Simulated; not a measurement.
# Breaking a chain at one bond: linear Sn chain

Runs of a linear Sn chain, by PBE; each point is a run of its own. Spin–orbit coupling is left out. Both spins are treated alike. The vertical scale is logarithmic.

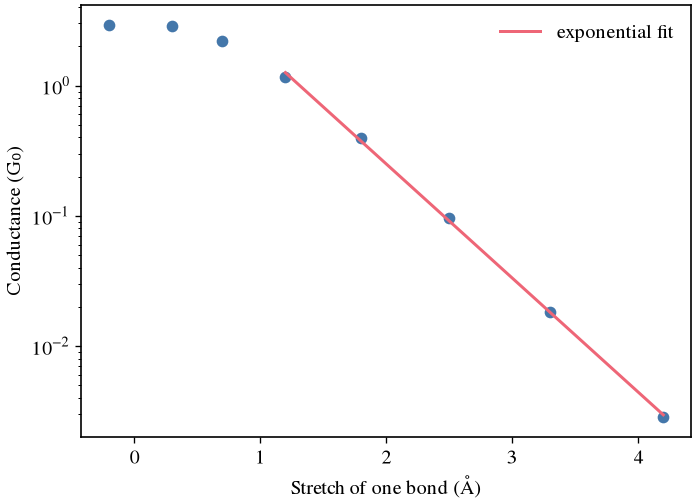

With the bond near its usual length the chain conducts 2.94 G₀; stretched by 4.2 Å it has 0.0028 G₀ left. Beyond 0.9 Å of stretch the conductance falls by a factor e for every 0.50 Å, which is a decay of β = 2.02 per Å.

| Stretch of one bond (Å) | Conductance (G₀) |
| --- | --- |
| −0.2 | 2.94 |
| 0.3 | 2.84 |
| 0.7 | 2.19 |
| 1.2 | 1.16 |
| 1.8 | 0.398 |
| 2.5 | 0.0966 |
| 3.3 | 0.0184 |
| 4.2 | 0.00284 |

Values given without a source come from calculations.

Wall times in the study that this comes from, which may hold more runs than are used here (SCF, transmission and DOS, PBE, Sn, 12 atoms, k-mesh 1×1×4, cutoff 420 eV): 8 runs, 42 to 57 s each, on 4 threads of Arm Neoverse V1, shared host.
